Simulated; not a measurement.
Geometry relaxation of CH4AlF

System: CH4AlF.
Method: RKS B3LYP/cc-pVDZ.

The input holds or restrains some coordinates. It belongs to a series of runs on one base structure; here: pulled along the bonds that form and break, towards end B. Figures and captions count atoms from 1; the log counts them from 0 in places.

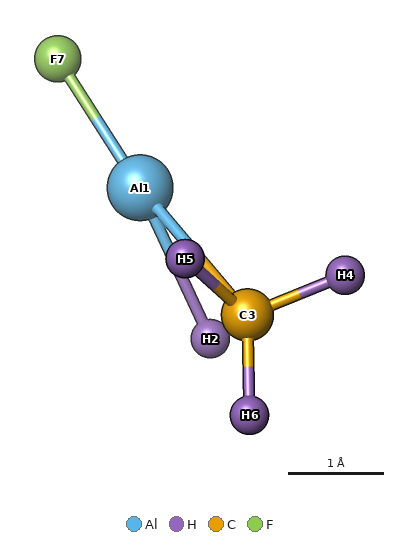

The structure as given in the input (ball-and-stick view, seen at a tilt; atoms are numbered from 1 in the order of the input). Sticks mark near contacts. Bond lengths as drawn: Al–C 2.17 Å, Al–F 1.69 Å, Al–H 1.76 Å and C–H 1.11 Å.

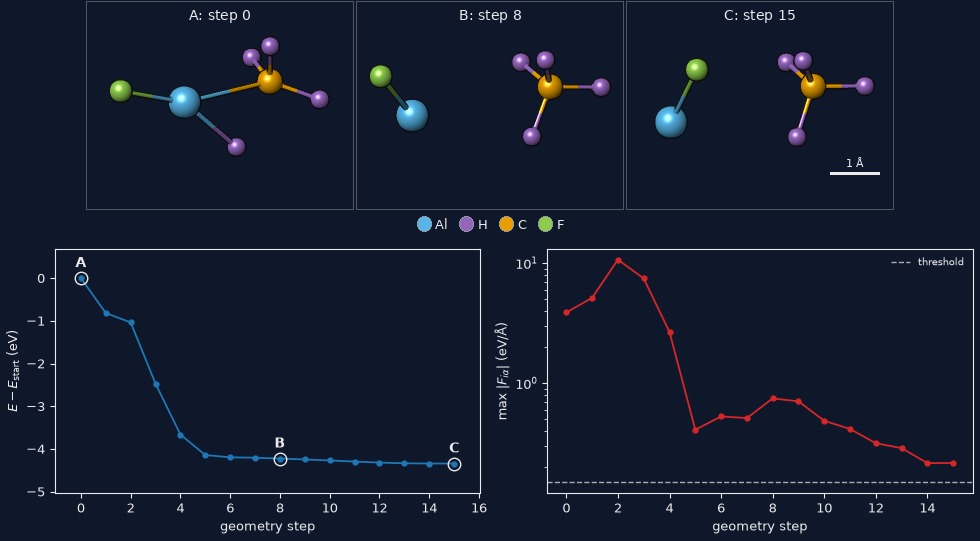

Frames of the restrained relaxation (ball-and-stick view, seen at a tilt) above the curves, on which the letters mark them (the first geometry is step 0 here and step 1 in the log).

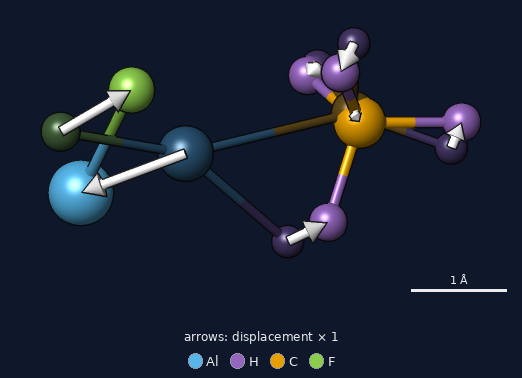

Start (faint) and end (solid) with the displacements as white arrows, at true length (ball-and-stick view, seen at a tilt). The two geometries are laid on each other by the best rigid fit. The atom that moves furthest after the best rigid fit is Al1 (1.20 Å). By element the largest moves are Al 1.20 Å, F 0.87 Å, H 0.47 Å, C 0.12 Å. Distances before and after: Al1–C3 2.170 → 3.175 Å, Al1–H2 1.760 → 2.762 Å, H2–C3 1.525 → 1.106 Å, Al1–F7 1.690 → 1.714 Å. New bonds form: H2–C3 (1.53 → 1.11 Å). Bonds break: Al1–C3 (2.17 → 3.18 Å), Al1–H2 (1.76 → 2.76 Å). Over 15 geometry steps the energy falls by 4.342 eV. Largest force component: 3.9 eV/Å at the start, 0.22 eV/Å at the end. (Atoms are counted from 1 in the order of the input.)

The input that produced these results follows, with the program's output.

The input
```yaml
crystal:
  periodic: [false, false, false]
  atoms:
    - { symbol: Al, position_ang: [0.0, 0.0, 0.0] }
    - { symbol: H, position_ang: [1.0219, 0.0, 1.433] }
    - { symbol: C, position_ang: [2.1347, 0.0, 0.3896] }
    - { symbol: H, position_ang: [2.4643, -1.0462, 0.2194] }
    - { symbol: H, position_ang: [1.9982, 0.508, -0.5878] }
    - { symbol: H, position_ang: [2.9043, 0.5381, 0.9814] }
    - { symbol: F, position_ang: [-1.4635, 0.0, -0.845] }
basis:
  gaussian: { orbitals: cc-pVDZ }
hamiltonian:
  xc: b3lyp
relax:
  f_tol: 0.15
  max_steps: 25
  restrain:
    - { distance: [1, 2], at: 1.11, k: 30.0 }
    - { distance: [0, 1], at: 2.76, k: 30.0 }
    - { distance: [0, 2], at: 3.17, k: 30.0 }
```

Launch command:
```bash
dft run input.yaml --threads 1 --pin off --max-ram 2048MiB --backend cpu --events-out ev --progress --plain --runs-dir out
```

Log
```
The last accepted step is kept in [file] (removed where the run ends without a failure and the disk answers)
Engine: dft, aarch64-unknown-linux-gnu
Functional definition: B3LYP
  parameter a0 = 0.2
  parameter ax = 0.72
  parameter ac = 0.81
  exchange = (1 - a0 - ax)*slater_x + ax*b88_x + a0*exact_x
  correlation = (1 - ac)*vwn_rpa_c + ac*lyp_c
705 factors; integrals over basis functions are off by at most 3.7e-4 eV
mean field evaluation 1: about -10405.6653 eV, gradient 6.0e1 eV
mean field evaluation 2: about -10390.9679 eV, gradient 9.9e1 eV
mean field evaluation 4: about -10413.6579 eV, gradient 1.2e1 eV
mean field evaluation 8: about -10414.0243 eV, gradient 1.2e-1 eV
mean field evaluation 16: about -10414.0243 eV, gradient 3.6e-5 eV
mean field -10414.02432790 eV, -382.7083351710 hartree, gradient 3.6e-5 eV, S^2 0.000000; 0 other end points of the search recorded, 0 dependent functions left out
the calculation of the forces begins
reference -10414.02455587 eV, -382.7083435489 hartree; 16, 16 occupied and 50, 50 virtual orbitals, 705 factors
relax step   1: F+E_penalty+E_count = -10414.02432790 eV  Δ(F+E_penalty+E_count) = +0.000e0 eV  max|allowed force component| = 3.883e0 eV/Å  E_restraint = 32.58874279 eV  max|allowed force component, restraints' pulls added| = 4.990e1 eV/Å  Δτ_max = 0.0000 Å  (26 SCF iters, accepted)
  distance H 1 - C 2 = 1.5255 Å
  distance Al 0 - H 1 = 1.7600 Å
  distance Al 0 - C 2 = 2.1700 Å
these checks for a lower state are left out or cut short: starts, cluster_reference, orbital_swaps, neighbouring_geometries, increment
705 factors; integrals over basis functions are off by at most 4.6e-4 eV
mean field -10414.84047987 eV, -382.7383282026 hartree, gradient 6.1e-5 eV, S^2 0.000000; 0 other end points of the search recorded, 0 dependent functions left out
[... from here on the field's lines of each further geometry are left out, up to the last ...]
relax step   2: F+E_penalty+E_count = -10414.84047987 eV  Δ(F+E_penalty+E_count) = -8.162e-1 eV  max|allowed force component| = 5.151e0 eV/Å  E_restraint = 17.33862043 eV  max|allowed force component, restraints' pulls added| = 3.316e1 eV/Å  Δτ_max = 0.1948 Å  (29 SCF iters, accepted)
relax step   3: F+E_penalty+E_count = -10415.06176095 eV  Δ(F+E_penalty+E_count) = -2.213e-1 eV  max|allowed force component| = 1.071e1 eV/Å  E_restraint = 6.47817085 eV  max|allowed force component, restraints' pulls added| = 1.566e1 eV/Å  Δτ_max = 0.1947 Å  (28 SCF iters, accepted)
relax step   4: F+E_penalty+E_count = -10416.49635313 eV  Δ(F+E_penalty+E_count) = -1.435e0 eV  max|allowed force component| = 7.453e0 eV/Å  E_restraint = 1.38299741 eV  max|allowed force component, restraints' pulls added| = 7.453e0 eV/Å  Δτ_max = 0.1976 Å  (27 SCF iters, accepted)
relax step   5: F+E_penalty+E_count = -10417.68704122 eV  Δ(F+E_penalty+E_count) = -1.191e0 eV  max|allowed force component| = 2.671e0 eV/Å  E_restraint = 0.13397143 eV  max|allowed force component, restraints' pulls added| = 2.671e0 eV/Å  Δτ_max = 0.1948 Å  (27 SCF iters, accepted)
relax step   6: F+E_penalty+E_count = -10418.16657948 eV  Δ(F+E_penalty+E_count) = -4.795e-1 eV  max|allowed force component| = 4.096e-1 eV/Å  E_restraint = 0.02743847 eV  max|allowed force component, restraints' pulls added| = 1.198e0 eV/Å  Δτ_max = 0.1944 Å  (28 SCF iters, accepted)
relax step   7: F+E_penalty+E_count = -10418.22019514 eV  Δ(F+E_penalty+E_count) = -5.362e-2 eV  max|allowed force component| = 5.285e-1 eV/Å  E_restraint = 0.00639398 eV  max|allowed force component, restraints' pulls added| = 2.097e-1 eV/Å  Δτ_max = 0.1999 Å  (26 SCF iters, accepted)
relax step   8: F+E_penalty+E_count = -10418.22912191 eV  Δ(F+E_penalty+E_count) = -8.927e-3 eV  max|allowed force component| = 5.124e-1 eV/Å  E_restraint = 0.00799314 eV  max|allowed force component, restraints' pulls added| = 3.286e-1 eV/Å  Δτ_max = 0.0543 Å  (23 SCF iters, accepted)
relax step   9: F+E_penalty+E_count = -10418.24932940 eV  Δ(F+E_penalty+E_count) = -2.021e-2 eV  max|allowed force component| = 7.468e-1 eV/Å  E_restraint = 0.00836787 eV  max|allowed force component, restraints' pulls added| = 4.278e-1 eV/Å  Δτ_max = 0.1950 Å  (28 SCF iters, accepted)
relax step  10: F+E_penalty+E_count = -10418.27009150 eV  Δ(F+E_penalty+E_count) = -2.076e-2 eV  max|allowed force component| = 7.064e-1 eV/Å  E_restraint = 0.00598795 eV  max|allowed force component, restraints' pulls added| = 6.312e-1 eV/Å  Δτ_max = 0.1957 Å  (27 SCF iters, accepted)
relax step  11: F+E_penalty+E_count = -10418.29354078 eV  Δ(F+E_penalty+E_count) = -2.345e-2 eV  max|allowed force component| = 4.863e-1 eV/Å  E_restraint = 0.00364705 eV  max|allowed force component, restraints' pulls added| = 2.049e-1 eV/Å  Δτ_max = 0.0990 Å  (23 SCF iters, accepted)
relax step  12: F+E_penalty+E_count = -10418.31949327 eV  Δ(F+E_penalty+E_count) = -2.595e-2 eV  max|allowed force component| = 4.156e-1 eV/Å  E_restraint = 0.00306044 eV  max|allowed force component, restraints' pulls added| = 2.893e-1 eV/Å  Δτ_max = 0.1952 Å  (26 SCF iters, accepted)
relax step  13: F+E_penalty+E_count = -10418.34337878 eV  Δ(F+E_penalty+E_count) = -2.389e-2 eV  max|allowed force component| = 3.163e-1 eV/Å  E_restraint = 0.00188901 eV  max|allowed force component, restraints' pulls added| = 2.658e-1 eV/Å  Δτ_max = 0.1988 Å  (26 SCF iters, accepted)
relax step  14: F+E_penalty+E_count = -10418.35993373 eV  Δ(F+E_penalty+E_count) = -1.655e-2 eV  max|allowed force component| = 2.878e-1 eV/Å  E_restraint = 0.00111204 eV  max|allowed force component, restraints' pulls added| = 2.679e-1 eV/Å  Δτ_max = 0.1942 Å  (26 SCF iters, accepted)
relax step  15: F+E_penalty+E_count = -10418.36507875 eV  Δ(F+E_penalty+E_count) = -5.145e-3 eV  max|allowed force component| = 2.160e-1 eV/Å  E_restraint = 0.00082078 eV  max|allowed force component, restraints' pulls added| = 1.776e-1 eV/Å  Δτ_max = 0.1948 Å  (27 SCF iters, accepted)
the calculation of the forces begins
reference -10418.36630683 eV, -382.8678999536 hartree; 16, 16 occupied and 50, 50 virtual orbitals, 705 factors
relax step  16: F+E_penalty+E_count = -10418.36608357 eV  Δ(F+E_penalty+E_count) = -1.005e-3 eV  max|allowed force component| = 2.165e-1 eV/Å  E_restraint = 0.00075672 eV  max|allowed force component, restraints' pulls added| = 6.583e-2 eV/Å  Δτ_max = 0.0393 Å  (23 SCF iters, accepted)
  distance H 1 - C 2 = 1.1061 Å
  distance Al 0 - H 1 = 2.7623 Å
  distance Al 0 - C 2 = 3.1755 Å
705 factors; integrals over basis functions are off by at most 4.7e-4 eV
mean field -10418.36608357 eV, -382.8678917489 hartree, gradient 2.4e-5 eV, S^2 0.000000; 1 other end points of the search recorded, 0 dependent functions left out
the calculation of the forces begins
reference -10418.36630683 eV, -382.8678999536 hartree; 16, 16 occupied and 50, 50 virtual orbitals, 705 factors
Total energy: -10418.36630683 eV, -382.8678999536 hartree
Atom 0 at    -0.942388    -0.661569     0.276541 Å, force    -0.216463    -0.059357    -0.036022 eV/Å
Atom 1 at     1.460096     0.198519     1.334305 Å, force     0.130481    -0.039236    -0.065272 eV/Å
Atom 2 at     2.142334     0.065941     0.473773 Å, force     0.022439     0.005181     0.144633 eV/Å
Atom 3 at     2.259500    -1.007121     0.256789 Å, force    -0.011312    -0.005652     0.039073 eV/Å
Atom 4 at     1.719908     0.572292    -0.403706 Å, force     0.058463     0.056771    -0.020670 eV/Å
Atom 5 at     3.121745     0.487491     0.743230 Å, force     0.016860     0.041470    -0.060979 eV/Å
Atom 6 at    -0.701296     0.344347    -1.090333 Å, force    -0.000467     0.000824    -0.000763 eV/Å
Dipole moment:     0.088120    -0.149499     0.258095 e Å
```

Trajectory as extended XYZ (Å, eV, eV/Å), 16 frames, from step=1 to step=16
```
7
Properties=species:S:1:pos:R:3:forces:R:3 step=1 energy=-10414.02433
Al    0.0000    0.0000    0.0000   -2.9711  -0.1558   0.0409
H     1.0219    0.0000    1.4330    2.4379   0.0213  -2.6977
C     2.1347    0.0000    0.3896    1.7926  -0.3111   3.8834
H     2.4643   -1.0462    0.2194   -0.2680  -0.0199   0.0983
H     1.9982    0.5080   -0.5878   -0.8763   0.3997   0.1170
H     2.9043    0.5381    0.9814    0.5545   0.0281  -0.5406
F    -1.4635    0.0000   -0.8450   -0.6696   0.0377  -0.9013
7
Properties=species:S:1:pos:R:3:forces:R:3 step=2 energy=-10414.84048
Al   -0.1688   -0.0008   -0.0973    1.8837  -0.2639   2.0438
H     1.1578    0.0001    1.4744    3.3640  -0.0095  -3.5601
C     2.2043   -0.0014    0.4550   -2.0157  -0.1955   1.6479
H     2.4662   -1.0486    0.2226   -0.0152  -0.0333   0.4034
H     1.9944    0.5051   -0.5729   -0.3208  -0.4025   1.9456
H     2.9221    0.5452    0.9874    2.2548   0.8421   0.6737
F    -1.5160    0.0002   -0.8787   -5.1507   0.0627  -3.1544
7
Properties=species:S:1:pos:R:3:forces:R:3 step=3 energy=-10415.06176
Al   -0.3412   -0.0042   -0.1877    8.6018  -0.2820   5.6976
H     1.3276   -0.0002    1.4772    2.6427  -0.0241  -3.3902
C     2.2559   -0.0023    0.5359   -4.6579  -1.0089  -0.9463
H     2.4671   -1.0472    0.2297    0.3119   0.1710   0.6985
H     1.9956    0.4958   -0.5414    0.1140  -0.6575   2.8718
H     2.9530    0.5571    1.0019    3.6930   1.6988   1.4613
F    -1.5982    0.0010   -0.9251  -10.7056   0.1028  -6.3928
7
Properties=species:S:1:pos:R:3:forces:R:3 step=4 energy=-10416.49635
Al   -0.4908   -0.0116   -0.2304    6.1659  -0.2596   4.3887
H     1.5005   -0.0010    1.4528    0.9079  -0.0791  -2.1056
C     2.3047   -0.0124    0.5973   -3.3655  -0.1188  -1.8503
H     2.4801   -1.0459    0.2472    0.6337   0.0559   0.7695
H     2.0022    0.4817   -0.4760    0.2525  -0.6001   2.8820
H     3.0298    0.5854    1.0278    2.8588   0.8698   0.6690
F    -1.7668    0.0037   -1.0282   -7.4534   0.1319  -4.7533
7
Properties=species:S:1:pos:R:3:forces:R:3 step=5 energy=-10417.68704
Al   -0.6143   -0.0241   -0.2088    1.8367  -0.1803   1.7715
H     1.5812   -0.0011    1.4103    0.0225  -0.0319  -0.8200
C     2.3567   -0.0088    0.6082   -1.7245   0.2222  -1.2027
H     2.5188   -1.0465    0.2771    0.7312  -0.0248   0.5866
H     2.0128    0.4719   -0.3784    0.1454  -0.1427   1.5435
H     3.1260    0.5983    1.0288    1.6599   0.0612   0.1075
F    -1.9214    0.0101   -1.1466   -2.6712   0.0963  -1.9863
7
Properties=species:S:1:pos:R:3:forces:R:3 step=6 energy=-10418.16658
Al   -0.7583   -0.0827   -0.0921   -0.4096  -0.0977   0.0972
H     1.6023    0.0219    1.3800   -0.0102  -0.0066  -0.1622
C     2.3706    0.0051    0.5924    0.1057   0.0376   0.3970
H     2.5653   -1.0439    0.3127    0.3143   0.1105   0.2100
H     2.0049    0.5098   -0.3054   -0.0998   0.2673  -0.0970
H     3.2373    0.5574    0.9926    0.2406  -0.3457  -0.2288
F    -1.9623    0.0324   -1.2896   -0.1410   0.0347  -0.2162
7
Properties=species:S:1:pos:R:3:forces:R:3 step=7 energy=-10418.22019
Al   -0.7508   -0.2813   -0.0702   -0.5285  -0.1184  -0.0977
H     1.5748    0.1564    1.3689    0.2467  -0.0160  -0.0719
C     2.3498    0.0418    0.5921    0.1664   0.1581   0.1716
H     2.4141   -1.0176    0.2986    0.0611   0.0282   0.0728
H     2.0619    0.6354   -0.2898    0.0476   0.0365   0.0248
H     3.3186    0.4064    0.9760   -0.0374  -0.1143  -0.0756
F    -1.9086    0.0588   -1.2850    0.0439   0.0259  -0.0239
7
Properties=species:S:1:pos:R:3:forces:R:3 step=8 energy=-10418.22912
Al   -0.7635   -0.3115   -0.0407   -0.5124  -0.1221  -0.0844
H     1.5739    0.1620    1.3725    0.2540  -0.0110  -0.0442
C     2.3415    0.0447    0.5895    0.1771   0.1544   0.0944
H     2.4026   -1.0158    0.2982    0.0356   0.0384   0.0577
H     2.0459    0.6402   -0.2909    0.0673  -0.0049   0.0579
H     3.3190    0.4019    0.9590   -0.0686  -0.0830  -0.0552
F    -1.8594    0.0784   -1.2970    0.0470   0.0282  -0.0261
7
Properties=species:S:1:pos:R:3:forces:R:3 step=9 energy=-10418.24933
Al   -0.8047   -0.4032    0.0617   -0.7468   0.0511  -0.5022
H     1.5648    0.1635    1.3818    0.2720   0.0217  -0.0418
C     2.3104    0.0498    0.5767    0.1441   0.1605  -0.0937
H     2.3846   -1.0138    0.3002   -0.0196   0.0365   0.0171
H     1.9882    0.6364   -0.3072    0.0882  -0.1134   0.1844
H     3.2993    0.4122    0.9059   -0.0870  -0.0083   0.0084
F    -1.6828    0.1550   -1.3286    0.3491  -0.1481   0.4278
7
Properties=species:S:1:pos:R:3:forces:R:3 step=10 energy=-10418.27009
Al   -0.8372   -0.4735    0.1430   -0.7064   0.1705  -0.6775
H     1.5534    0.1671    1.3799    0.2121   0.0333  -0.0356
C     2.2789    0.0528    0.5575    0.0771   0.1155  -0.0725
H     2.3555   -1.0121    0.2900    0.0108   0.0108   0.0197
H     1.9381    0.6271   -0.3238    0.0442  -0.0579   0.1183
H     3.2661    0.4294    0.8674   -0.0056  -0.0057   0.0163
F    -1.4949    0.2092   -1.3233    0.3677  -0.2665   0.6312
7
Properties=species:S:1:pos:R:3:forces:R:3 step=11 energy=-10418.29354
Al   -0.8441   -0.5167    0.1516   -0.4863  -0.0217  -0.2435
H     1.5381    0.1803    1.3693    0.2116   0.0226  -0.0493
C     2.2625    0.0546    0.5464    0.0868   0.0982   0.0237
H     2.3441   -1.0141    0.2977    0.0033   0.0033   0.0101
H     1.9200    0.6148   -0.3399    0.0254  -0.0243   0.0474
H     3.2480    0.4382    0.8533   -0.0092  -0.0006   0.0066
F    -1.4088    0.2427   -1.2878    0.1684  -0.0774   0.2049
7
Properties=species:S:1:pos:R:3:forces:R:3 step=12 energy=-10418.31949
Al   -0.8744   -0.5708    0.2095   -0.4156   0.0440  -0.3086
H     1.5216    0.1902    1.3642    0.1876   0.0185  -0.0881
C     2.2283    0.0593    0.5251    0.1024   0.0836   0.1295
H     2.3076   -1.0106    0.2825   -0.0034  -0.0065  -0.0065
H     1.8770    0.6189   -0.3547   -0.0179  -0.0022  -0.0131
H     3.2181    0.4409    0.8211   -0.0090  -0.0033  -0.0024
F    -1.2183    0.2720   -1.2570    0.1560  -0.1342   0.2893
7
Properties=species:S:1:pos:R:3:forces:R:3 step=13 energy=-10418.34338
Al   -0.9009   -0.6176    0.2487   -0.3163   0.0599  -0.2782
H     1.4986    0.1983    1.3532    0.1557   0.0123  -0.0972
C     2.1940    0.0630    0.5048    0.1376   0.0860   0.1615
H     2.2792   -1.0086    0.2713   -0.0150  -0.0064  -0.0149
H     1.8323    0.6154   -0.3739   -0.0389  -0.0065  -0.0266
H     3.1848    0.4495    0.7927   -0.0244  -0.0073  -0.0103
F    -1.0281    0.3000   -1.2062    0.1013  -0.1381   0.2658
7
Properties=species:S:1:pos:R:3:forces:R:3 step=14 energy=-10418.35993
Al   -0.9230   -0.6568    0.2706   -0.2297   0.1021  -0.2878
H     1.4745    0.2035    1.3418    0.1361   0.0123  -0.0817
C     2.1626    0.0657    0.4876    0.1357   0.0899   0.1184
H     2.2569   -1.0079    0.2652   -0.0118  -0.0028  -0.0122
H     1.7829    0.6031   -0.3928   -0.0363  -0.0221  -0.0020
H     3.1519    0.4646    0.7631   -0.0289  -0.0122  -0.0024
F    -0.8460    0.3278   -1.1450    0.0349  -0.1672   0.2679
7
Properties=species:S:1:pos:R:3:forces:R:3 step=15 energy=-10418.36508
Al   -0.9487   -0.6757    0.2805   -0.1644   0.0822  -0.2160
H     1.4517    0.1977    1.3326    0.1309   0.0175  -0.0647
C     2.1330    0.0654    0.4720    0.1356   0.1000   0.0596
H     2.2484   -1.0088    0.2613   -0.0011  -0.0008  -0.0074
H     1.7250    0.5801   -0.4094   -0.0183  -0.0397   0.0388
H     3.1159    0.4908    0.7291   -0.0211  -0.0243   0.0233
F    -0.6654    0.3504   -1.0753   -0.0617  -0.1348   0.1663
7
Properties=species:S:1:pos:R:3:forces:R:3 step=16 energy=-10418.36608
Al   -0.9424   -0.6616    0.2765   -0.2165  -0.0594  -0.0360
H     1.4601    0.1985    1.3343    0.1305  -0.0392  -0.0653
C     2.1423    0.0659    0.4738    0.0224   0.0052   0.1446
H     2.2595   -1.0071    0.2568   -0.0113  -0.0057   0.0391
H     1.7199    0.5723   -0.4037    0.0585   0.0568  -0.0207
H     3.1217    0.4875    0.7432    0.0169   0.0415  -0.0610
F    -0.7013    0.3443   -1.0903   -0.0005   0.0008  -0.0008
```

Results in brief

- outcome: converged under the restraints of the input
- total energy: −10418.3663 eV
- mean-field energy: −10418.3663 eV
- largest force (length of the vector) at the end, held atoms and coordinates included: 0.227 eV/Å
- hardware: 1 thread of Arm Neoverse V2, 24 GiB of memory available, shared host
- wall time: 30 s
- peak memory: 0.13 GiB
